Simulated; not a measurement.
# The crystal structure of Cu₂Te

Cu₂Te (space group I4₁/amd, No. 141); a = 6.633 Å and c = 13.804 Å. The picture shows the structure after relaxing cell and atoms with PBEsol.

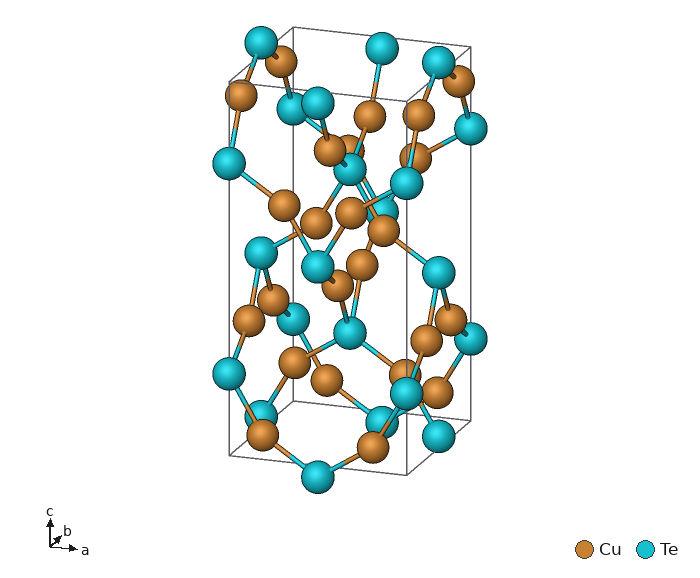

Thin lines mark the conventional cell. Atoms beyond the cell are drawn where they complete the neighbours of those inside.

Each Cu has two Te neighbours, 2.45–2.47 Å away. Each Te is bound to four Cu.

With 8 formula units in a cell of 607.4 Å³ the density is 5.57 g/cm³. This arrangement was built for the calculation; it isn't taken from a measured crystal.

The run (cell relaxation, PBEsol, Cu2Te, 12 atoms, k-mesh 4×4×4, cutoff 420 eV) took 1.7 min on 8 threads of Arm Neoverse V2, shared host.
